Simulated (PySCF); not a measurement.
# Run report: BO2, frequency calculation

System: BO2, multiplicity 4.
Method: UKS-based PBE, B def2-TZVP, O def2-TZVP; non-relativistic Hamiltonian; density fitting (PySCF 2.14.0).

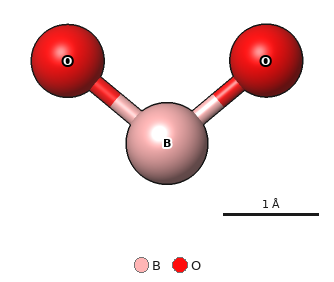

Fig. 1: The input geometry (ball-and-stick view, seen on its broad side).

Results in brief

```csv
quantity,value
outcome,converged
total energy,−175.035854 hartree
⟨S²⟩,3.761
zero-point energy,0.006273 hartree
dipole moment,0.49 D
"wavenumbers, lowest and highest",461 and 1248 cm⁻¹
hardware,"4 threads of Arm Neoverse V2, 24 GiB of memory available, shared host"
wall time,12 s (CPU time 36 s)
peak memory,0.77 GiB
```

The input
```python
from pyscf import gto, scf, dft
mol = gto.M(atom='''
B      0.000000     0.000000    -0.648772
O      1.045605     0.000000     0.223147
O     -1.045605     0.000000     0.223147''',
    basis={'B': 'def2-TZVP', 'O': 'def2-TZVP'},
    charge=0, spin=3)
mf = dft.UKS(mol, xc='PBE')
mf.grids.atom_grid = (75, 302)
aux = {'B': 'def2-universal-JKFIT', 'O': 'def2-universal-JKFIT'}
mf = mf.density_fit(auxbasis=aux)
mf.conv_tol = 1e-09
mf.diis_space = 10
mf.max_cycle = 60
mf.verbose = 4
mf.kernel()
```

The script is an equivalent of the set-up of the self-consistent field. The run itself was carried out by a driver, which started from the orbitals of the step before it where there was one and computed the further properties.

Launched with:
```bash
OMP_NUM_THREADS=4 python axn.py task.json out
```

Output
```
init E= -175.035854106332
  alpha nocc = 12  HOMO = -0.217874723856017  LUMO = -0.010877892080682
  beta  nocc = 9  HOMO = -0.358311733028535  LUMO = -0.287220395201857
cycle= 1 E= -175.035854102086  delta_E= 4.25e-09  |g|= 9.87e-05  |ddm|= 4.77e-05
  alpha nocc = 12  HOMO = -0.217874757050875  LUMO = -0.0108779551565519
  beta  nocc = 9  HOMO = -0.358311888863565  LUMO = -0.287220564629905
cycle= 2 E= -175.035853814628  delta_E= 2.87e-07  |g|= 0.000812  |ddm|= 0.000392
  alpha nocc = 12  HOMO = -0.217874760634306  LUMO = -0.0108779501742404
  beta  nocc = 9  HOMO = -0.358311859800308  LUMO = -0.287220544276781
cycle= 3 E= -175.035854106396  delta_E= -2.92e-07  |g|= 4.56e-07  |ddm|= 0.00035
  alpha nocc = 12  HOMO = -0.217874761509403  LUMO = -0.0108779354781205
  beta  nocc = 9  HOMO = -0.358311803026276  LUMO = -0.287220473159181
cycle= 4 E= -175.035854106395  delta_E= 6.25e-13  |g|= 3.78e-08  |ddm|= 2.19e-07
  alpha nocc = 12  HOMO = -0.217874742444032  LUMO = -0.0108779223204678
  beta  nocc = 9  HOMO = -0.358311797364616  LUMO = -0.287220471618649
Extra cycle  E= -175.035854106396  delta_E= -3.98e-13  |g|= 6.08e-08  |ddm|= 8.16e-08
converged SCF energy = -175.035854106396  <S^2> = 3.761319  2S+1 = 4.0056555
```

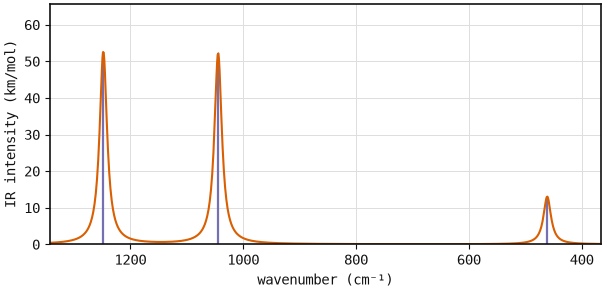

Fig. 2: Harmonic infrared spectrum, unscaled: sticks (degenerate modes added up, dark ones marked on the axis) with a Lorentzian envelope of 16 cm⁻¹ full width, scaled to the tallest stick. 3 modes from 461 to 1248 cm⁻¹, none imaginary. The strongest line is at 1248 cm⁻¹ (53 km/mol). All modes, in cm⁻¹ (km/mol): 461 (13.0), 1044 (52), 1248 (53).

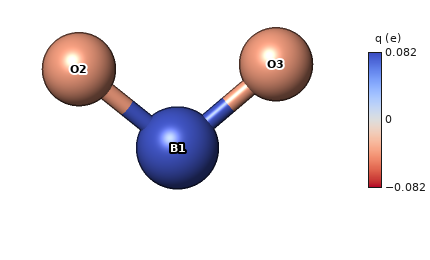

Fig. 3: Mulliken charges, as the colour of each atom (ball-and-stick view, seen at a tilt; atoms are numbered from 1 in the order of the input). By element: B +0.08 and O −0.04 e.
